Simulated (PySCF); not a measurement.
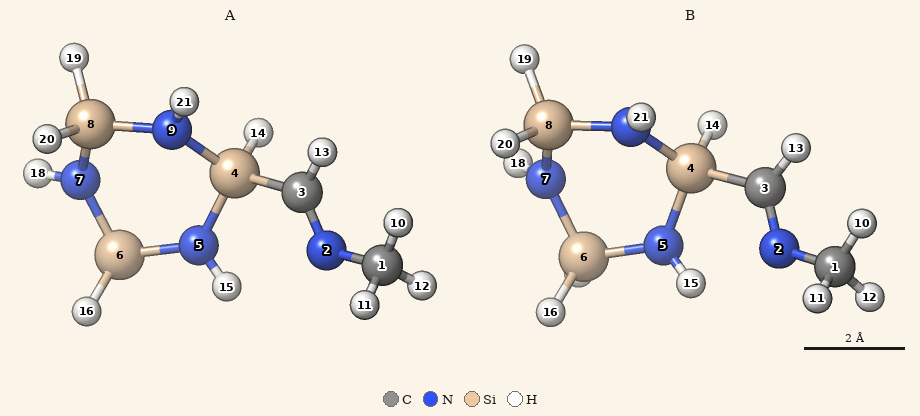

Two geometries of C₂H₁₂N₄Si₃, drawn at one scale. One is the start of a relaxation, the other its converged end. The picture is a ball-and-stick view, seen at a tilt.

These are results of PySCF, PBE0-D3(BJ)/def2-SVP geometry optimisation, gas phase, not measurements. 

Which geometry has the lower energy?

Structure B is the relaxed one. The start comes from GFN2-xTB. Its atoms were then displaced at random by about 0.01 Å. An H atom moves most after the best rigid fit: 0.53 Å. By element the largest moves are H 0.53 Å, C 0.16 Å, N 0.15 Å, Si 0.13 Å. Among the contacts that change: C–Si 1.836 → 1.893 Å, H–Si 1.465 → 1.497 Å, N–Si 1.707 → 1.737 Å, C–H 1.074 → 1.102 Å. Bond angles that change, for instance: Si–N–Si 127.1° → 120.5°, C–Si–N 110.3° → 104.4°, Si–N–Si 127.3° → 121.6°. Among other motions, torsion angles change about N–Si by about 20°. Over 14 geometry steps the energy falls by 28.3 kJ/mol. Cost: 11 min on 1 thread of Arm Neoverse N1 (shared host).
